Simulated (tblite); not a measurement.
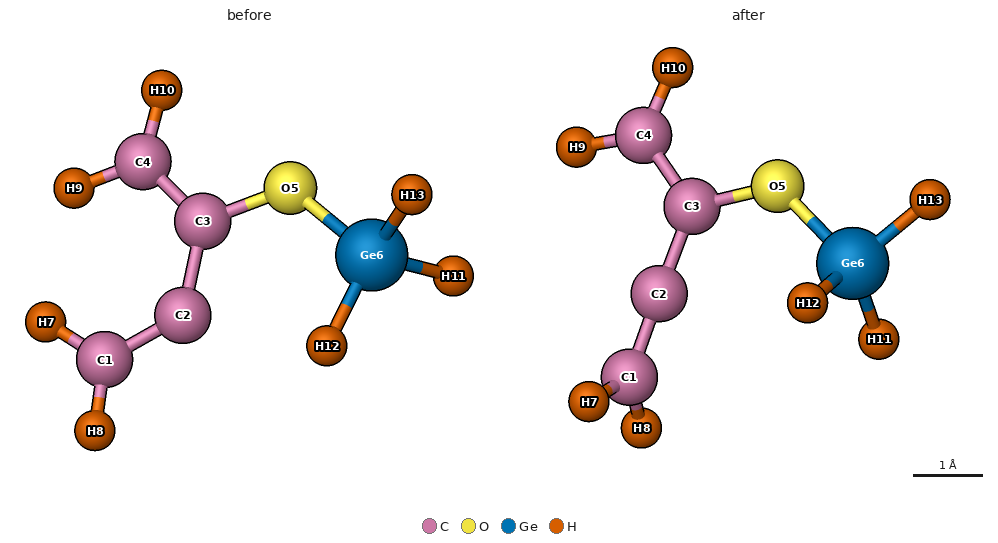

The structure of C₄H₇GeO (multiplicity 2) before (left) and after (right) a relaxation, at one scale.

A ball-and-stick model, seen at a tilt.

Theory: GFN2-xTB geometry optimisation, gas phase in tblite 0.8.0. 

Question: Summarise the run.

Answer: Over 150 geometry steps the energy falls by 18.0 kcal/mol. H7 moves most after the best rigid fit: 1.81 Å. Largest moves by element: H 1.81 Å, C 0.52 Å, Ge 0.30 Å, O 0.30 Å. Among the contacts that change: C2–Ge6 3.015 → 3.097 Å, Ge6–H13 1.569 → 1.488 Å, C2–C3 1.428 → 1.355 Å, Ge6–H11 1.569 → 1.502 Å. Among the angles between lasting bonds that change: C1–C2–C3 128.3° → 178.9°, O5–Ge6–H13 109.5° → 99.5°, H11–Ge6–H13 107.0° → 113.4°. Among other motions, groups turn about O5–Ge6 by about 55°.

Timing: the GFN2-xTB geometry optimisation behind this (13 atoms in its input) took 0.86 s (wall time) on one thread of Arm Neoverse V1, with a peak memory of 0.18 GiB. The host was shared with other jobs, which can slow a run.
